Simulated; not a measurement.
## Run report: La2Tl2O, single-point calculation

La2Tl2O (slab, 5 atoms in the cell), computed with DFT, r2SCAN, paw_fr, spin-orbit coupling.

The run did not end well. Figures and captions count atoms from 1; the log counts them from 0 in places.

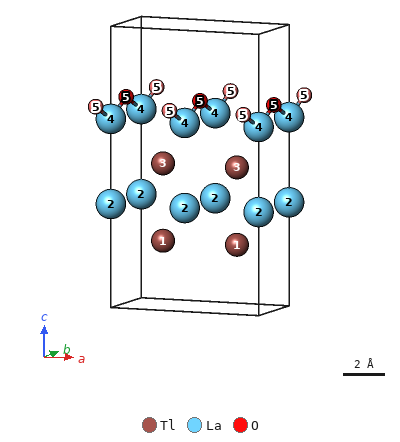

**Figure 1.** The structure as given in the input (ball-and-stick view of the 2 × 1 repeat of the cell, with the vacuum cut short, seen slightly off an axis; neighbours outside the cell are drawn fainter; atoms are numbered from 1 in the order of the input).

### Input
```yaml
crystal:
  lattice:
    - [3.9775134606, 0.0, 0.0]
    - [0.0, 3.9775134606, 0.0]
    - [0.0, 0.0, 24.9662701909]
  atoms:
    - { symbol: Tl, position: [0.5, 0.5, 0.3404593451] }
    - { symbol: La, position: [0.0, 0.0, 0.420117088] }
    - { symbol: Tl, position: [0.5, 0.5, 0.4960086692] }
    - { symbol: La, position: [0.0, 0.0, 0.5912577036] }
    - { symbol: O, position: [0.0, 0.5, 0.6257380377] }
basis:
  ecutwfc: 500
kpoints:
  mp_grid: { grid: [6, 6, 1] }
hamiltonian:
  xc: r2scan
  pseudopotentials: { kind: paw_fr }
scf:
  occupations: { method: gaussian, width: 0.1 }
  mixing: { algorithm: broyden, beta: 0.05 }
output:
  forces: true
  eigenvalues: true
efield:
  axis: 3
  dipole_correction: true
  ramp_width: 0.04
magnetization:
  noncollinear: true
  spin_orbit: true
```

Run on 4 threads of Arm Neoverse V1, 24 GiB of memory available, shared host.

Launch command:
```bash
dft run input.yaml --threads 4 --pin off --max-ram 10240MiB --backend cpu --events-out ev --progress --plain --runs-dir out
```

### Log
```
Engine: dft, aarch64-unknown-linux-gnu
Pseudopotentials: kind: paw_fr
Pseudopotential: Tl, paw_fr, valence charge 13, recommended cutoff 500 eV (meta_gga), Tl.paw#standard-fr
Pseudopotential: La, paw_fr, valence charge 11, recommended cutoff 500 eV (meta_gga), La.paw#standard-fr
Pseudopotential: O, paw_fr, valence charge 6, recommended cutoff 500 eV (meta_gga), O.paw#standard-fr
Functional definition: r2SCAN
  parameter k0 = 0.174
  parameter k1 = 0.065
  parameter a1 = 4.9479
  exchange = r2scan_x(k0 = k0, k1 = k1, a1 = a1)
  correlation = r2scan_c
non-collinear run that drives no moment, with spin-orbit: no starting moment large enough to seed its density (crystal.atoms[].spin), no starting occupations that ask for one, no magnetisation constraint and no magnetic field, so the semilocal B_xc is pinned to zero
Crystal: 5 atoms, lattice volume = 394.982 Å³
Basis set: ecut = 500 eV, 10011 PW (Γ), exchange–correlation on 120×120×768 points (64 copies of the dense FFT grid, shifted against one another)
Bands: 66, of which v1, the nominal top of the filled ones, is band 54 counted from 1 (53 counted from 0)
Symmetry: 4 space group operations + 4 with time reversal
Space group: Pmm2 (ITA 25), of the structure as read, at distance tolerance 7.3e-5 Å
k-points: 16 of 36
Projection manifold: j_resolved (fully-relativistic pseudo-atomic orbitals)
Non-local potential: Tl, projectors of the file, l = 0: 2, l = 1: 4, l = 2: 4, l = 3: 2
Non-local potential: La, projectors of the file, l = 0: 3, l = 1: 4, l = 2: 4, l = 3: 6
Non-local potential: O, projectors of the file, l = 0: 2, l = 1: 4, l = 2: 2
PAW form: soft (Blöchl's): semilocal exchange-correlation on the pseudo side does not see the compensation charge
PAW frozen core: Tl, regenerated for the run's functional (the file was generated under x = pbe(κ = 0.804, μ = 0.2195149727645171), c = pbe(β = 0.06672455060314922))
PAW frozen core: La, regenerated for the run's functional (the file was generated under x = pbe(κ = 0.804, μ = 0.2195149727645171), c = pbe(β = 0.06672455060314922))
PAW frozen core: O, regenerated for the run's functional (the file was generated under x = pbe(κ = 0.804, μ = 0.2195149727645171), c = pbe(β = 0.06672455060314922))
PAW one-centre angular grid: Tl, 590 points (default); XC on 273 of its mesh's 2893 points in the sphere
PAW one-centre angular grid: La, 974 points (default); XC on 285 of its mesh's 2815 points in the sphere
PAW one-centre angular grid: O, 302 points (default); XC on 160 Gauss nodes
Initial density: superposition of atomic densities (neutral atoms: chi_scale 0, normalization atom)
Initial wavefunctions: pseudopotential atomic-orbital guess
Functional: x = r2scan, c = r2scan; τ floored in thin density (d = 2e-4 eV/Å³)
SCF iter   1: F=—  HF=-35928.127757 eV  |F-HF|=—  |Δ(HF+E_count)|=         —  Δρ=5.12e-2  dr2=1.86e1  dr2_τ=2.21e-1  dr2_m=0.00e0 (ungated)  ethr=3.10e-3  |M|=0.00e0 ∫|m|=0.00e0 μB  |m|>n=0.0e0 m-floor=0.0e0 τ_xc=0.0e0  β_m=0.05  p=-0.000 e·Å  D=-2.29e-7 V/Å  ΔV_dip=0.00 eV  dr2_dipole=2.06e0  V_vac-E_F(+/−)=6.02/6.02 eV  ⟨swp⟩=6.7  Hψ=6329  notcnv=0
efield: sawtooth ramp at fractional position 0.9631 (placed from the atoms, in the widest stretch of the axis that holds none; the zero of the levels goes with the place), width 0.0400; the density the first Hamiltonian is built on has a dipole p = -0.000 e·Å; the dipole correction subtracts the counter field D = -2.29e-7 V/Å, which shifts the + side's vacuum level by +0.00 eV against the − side's; the planar-averaged density in the ramp window peaks in size at 8.9e-7 e/Å³
preconditioner: auto → Resta (q_TF=auto, 1.958 Å⁻¹)  ε∞=2.1  [insulator: Δε(μ)=0.168 eV  Ē_g=12.072 eV  σ=0.100 eV  W_gap=0.56  n_scr=50 (ndim 8)  ℏωp=12.9 eV  f_vac=0.560  D(μ)=2.81/eV (n_scr^D=8)  ε∞_Penn≈2.1  vacuum switching on, ρ_ref=1.1e-2 e/Å³]
spin=Noncollinear: Resta preconditioning applied to the charge; magnetization (m_x, m_y, m_z) channels mix plain (no charge-response kernel on spin).
SCF iter   2: F=—  HF=-35926.954292 eV  |F-HF|=—  |Δ(HF+E_count)|=    1.17e0  Δρ=4.48e-2  dr2=1.23e1  dr2_τ=2.93e-2  dr2_m=0.00e0 (ungated)  ethr=3.10e-3  |M|=0.00e0 ∫|m|=0.00e0 μB  |m|>n=0.0e0 m-floor=0.0e0 τ_xc=0.0e0  β_m=0.05  p=-0.071 e·Å  D=-3.24e-2 V/Å  ΔV_dip=0.81 eV  dr2_dipole=4.14e-1  V_vac-E_F(+/−)=6.42/5.61 eV  ⟨swp⟩=3.1  Hψ=1691  notcnv=0  defer=65  κ⁻¹=1.0e0(r=1)
preconditioner: auto → none  [metal: Δε(μ)=0.047 eV  Ē_g=11.965 eV  σ=0.100 eV  W_gap=0.26  n_scr=50 (ndim 8)  ℏωp=12.9 eV  f_vac=0.561  D(μ)=2.79/eV (n_scr^D=8)]
SCF iter   3: F=—  HF=-35925.388297 eV  |F-HF|=—  |Δ(HF+E_count)|=    1.57e0  Δρ=3.08e-2  dr2=6.17e0  dr2_τ=1.27e-2  dr2_m=0.00e0 (ungated)  ethr=3.10e-3  |M|=0.00e0 ∫|m|=0.00e0 μB  |m|>n=0.0e0 m-floor=0.0e0 τ_xc=0.0e0  β_m=0.05  p=-0.124 e·Å  D=-5.69e-2 V/Å  ΔV_dip=1.42 eV  dr2_dipole=1.86e-2  V_vac-E_F(+/−)=6.53/5.11 eV  ⟨swp⟩=3.1  Hψ=2208  notcnv=0  defer=74  κ⁻¹=1.1e-1(r=2)
SCF iter   4: F=—  HF=-35924.187143 eV  |F-HF|=—  |Δ(HF+E_count)|=    1.20e0  Δρ=1.52e-2  dr2=7.87e-1  dr2_τ=8.88e-3  dr2_m=0.00e0 (ungated)  ethr=3.10e-3  |M|=0.00e0 ∫|m|=0.00e0 μB  |m|>n=0.0e0 m-floor=0.0e0 τ_xc=0.0e0  β_m=0.05  p=-0.156 e·Å  D=-7.17e-2 V/Å  ΔV_dip=1.79 eV  dr2_dipole=4.47e-2  V_vac-E_F(+/−)=6.18/4.39 eV  ⟨swp⟩=3.7  Hψ=2458  notcnv=0  defer=89  κ⁻¹=4.1e-3(r=3)
SCF iter   5: F=—  HF=-35924.180830 eV  |F-HF|=—  |Δ(HF+E_count)|=   6.31e-3  Δρ=1.29e-2  dr2=6.58e-1  dr2_τ=5.54e-3  dr2_m=0.00e0 (ungated)  ethr=1.46e-3  |M|=0.00e0 ∫|m|=0.00e0 μB  |m|>n=0.0e0 m-floor=0.0e0 τ_xc=0.0e0  β_m=0.05  p=-0.133 e·Å  D=-6.08e-2 V/Å  ΔV_dip=1.52 eV  dr2_dipole=8.98e-3  V_vac-E_F(+/−)=5.98/4.47 eV  ⟨swp⟩=1.8  Hψ=1264  notcnv=0  defer=89  κ⁻¹=1.1e-3(r=4)
SCF iter   6: F=—  HF=-35924.197510 eV  |F-HF|=—  |Δ(HF+E_count)|=   1.67e-2  Δρ=1.22e-2  dr2=3.77e-1  dr2_τ=9.33e-3  dr2_m=0.00e0 (ungated)  ethr=1.22e-3  |M|=0.00e0 ∫|m|=0.00e0 μB  |m|>n=0.0e0 m-floor=0.0e0 τ_xc=0.0e0  β_m=0.05  p=-0.035 e·Å  D=-1.62e-2 V/Å  ΔV_dip=0.40 eV  dr2_dipole=9.80e-4  V_vac-E_F(+/−)=4.64/4.24 eV  ⟨swp⟩=4.9  Hψ=2140  notcnv=0  defer=89  κ⁻¹=2.2e-4(r=5)
SCF iter   7: F=—  HF=-35924.153288 eV  |F-HF|=—  |Δ(HF+E_count)|=   4.42e-2  Δρ=5.84e-3  dr2=9.16e-2  dr2_τ=1.19e-3  dr2_m=0.00e0 (ungated)  ethr=6.99e-4  |M|=0.00e0 ∫|m|=0.00e0 μB  |m|>n=0.0e0 m-floor=0.0e0 τ_xc=0.0e0  β_m=0.05  p=-0.020 e·Å  D=-9.36e-3 V/Å  ΔV_dip=0.23 eV  dr2_dipole=2.54e-5  V_vac-E_F(+/−)=4.48/4.25 eV  ⟨swp⟩=3.2  Hψ=1760  notcnv=0  defer=82  κ⁻¹=1.8e-4(r=6)
SCF iter   8: F=—  HF=-35924.171156 eV  |F-HF|=—  |Δ(HF+E_count)|=   1.79e-2  Δρ=4.04e-3  dr2=1.17e-1  dr2_τ=8.82e-4  dr2_m=0.00e0 (ungated)  ethr=1.70e-4  |M|=0.00e0 ∫|m|=0.00e0 μB  |m|>n=0.0e0 m-floor=0.0e0 τ_xc=0.0e0  β_m=0.05  p=-0.008 e·Å  D=-3.51e-3 V/Å  ΔV_dip=0.09 eV  dr2_dipole=4.49e-3  V_vac-E_F(+/−)=4.28/4.19 eV  ⟨swp⟩=2.1  Hψ=1847  notcnv=0  defer=82  κ⁻¹=1.7e-4(r=7)
SCF iter   9: F=—  HF=-35924.170618 eV  |F-HF|=—  |Δ(HF+E_count)|=   5.38e-4  Δρ=3.51e-3  dr2=7.98e-2  dr2_τ=7.48e-4  dr2_m=0.00e0 (ungated)  ethr=1.70e-4  |M|=0.00e0 ∫|m|=0.00e0 μB  |m|>n=0.0e0 m-floor=0.0e0 τ_xc=0.0e0  β_m=0.05  p=-0.015 e·Å  D=-7.05e-3 V/Å  ΔV_dip=0.18 eV  dr2_dipole=1.56e-5  V_vac-E_F(+/−)=4.24/4.06 eV  ⟨swp⟩=2.4  Hψ=1261  notcnv=0  defer=83  κ⁻¹=2.9e-5(r=8)
SCF iter  10: F=—  HF=-35924.163448 eV  |F-HF|=—  |Δ(HF+E_count)|=   7.17e-3  Δρ=2.00e-3  dr2=1.97e-2  dr2_τ=2.08e-4  dr2_m=0.00e0 (ungated)  ethr=1.48e-4  |M|=0.00e0 ∫|m|=0.00e0 μB  |m|>n=0.0e0 m-floor=0.0e0 τ_xc=0.0e0  β_m=0.05  p=-0.020 e·Å  D=-9.30e-3 V/Å  ΔV_dip=0.23 eV  dr2_dipole=1.71e-5  V_vac-E_F(+/−)=4.27/4.04 eV  ⟨swp⟩=2.0  Hψ=1124  notcnv=0  defer=82  κ⁻¹=9.2e-6(r=8)
SCF iter  11: F=—  HF=-35924.162133 eV  |F-HF|=—  |Δ(HF+E_count)|=   1.32e-3  Δρ=1.28e-3  dr2=7.04e-3  dr2_τ=7.02e-5  dr2_m=0.00e0 (ungated)  ethr=3.65e-5  |M|=0.00e0 ∫|m|=0.00e0 μB  |m|>n=0.0e0 m-floor=0.0e0 τ_xc=0.0e0  β_m=0.05  p=-0.019 e·Å  D=-8.48e-3 V/Å  ΔV_dip=0.21 eV  dr2_dipole=2.03e-5  V_vac-E_F(+/−)=4.26/4.04 eV  ⟨swp⟩=2.1  Hψ=1132  notcnv=0  defer=82  κ⁻¹=7.4e-6(r=8)
SCF iter  12: F=—  HF=-35924.162153 eV  |F-HF|=—  |Δ(HF+E_count)|=   1.98e-5  Δρ=5.56e-4  dr2=9.56e-4  dr2_τ=1.29e-5  dr2_m=0.00e0 (ungated)  ethr=1.30e-5  |M|=0.00e0 ∫|m|=0.00e0 μB  |m|>n=0.0e0 m-floor=0.0e0 τ_xc=0.0e0  β_m=0.05  p=-0.015 e·Å  D=-6.75e-3 V/Å  ΔV_dip=0.17 eV  dr2_dipole=4.41e-5  V_vac-E_F(+/−)=4.21/4.05 eV  ⟨swp⟩=2.0  Hψ=1419  notcnv=0  defer=82  κ⁻¹=1.4e-5(r=8)
SCF iter  13: F=—  HF=-35924.162421 eV  |F-HF|=—  |Δ(HF+E_count)|=   2.68e-4  Δρ=3.65e-4  dr2=6.75e-4  dr2_τ=5.92e-6  dr2_m=0.00e0 (ungated)  ethr=1.77e-6  |M|=0.00e0 ∫|m|=0.00e0 μB  |m|>n=0.0e0 m-floor=0.0e0 τ_xc=0.0e0  β_m=0.05  p=-0.015 e·Å  D=-6.94e-3 V/Å  ΔV_dip=0.17 eV  dr2_dipole=2.46e-7  V_vac-E_F(+/−)=4.22/4.04 eV  ⟨swp⟩=2.0  Hψ=1725  notcnv=0  defer=82  κ⁻¹=6.1e-6(r=8)
```

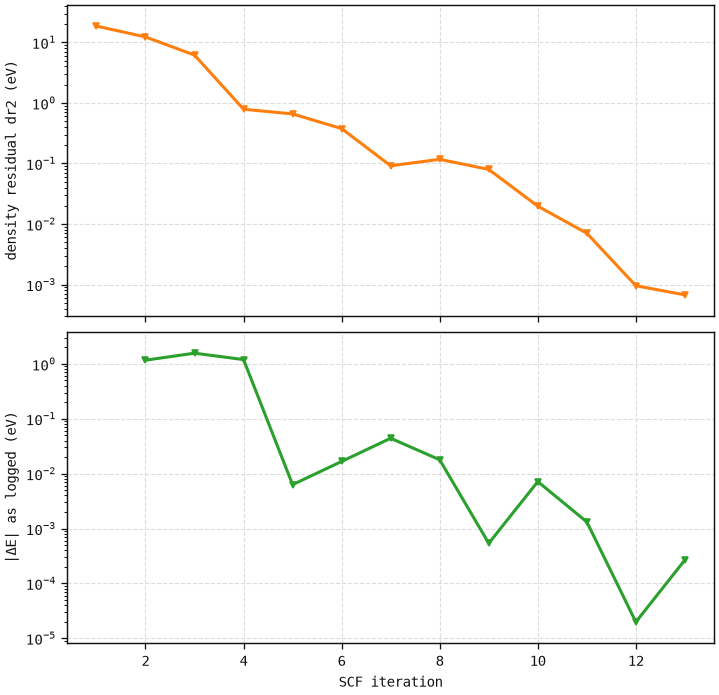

**Figure 2.** Convergence of the self-consistent field: density residual dr2 and size of the energy change against the SCF iteration. The run ended after 13 iterations.

### Outcome

- outcome: stopped at the time limit
- wall time: 79 s (CPU time 5 min)
- peak memory: 4 GiB

### Diagnosis

Settings chosen away from the usual ones: kpoints.mp_grid.grid set to [6, 6, 1] (from [7, 7, 1]); hamiltonian.pseudopotentials set to {"kind": "paw_fr"}; magnetization set to {"noncollinear": true, "spin_orbit": true}; scf.mixing.algorithm set to broyden; scf.mixing.beta set to 0.05. The run was cut off by its time limit, so the output is incomplete.
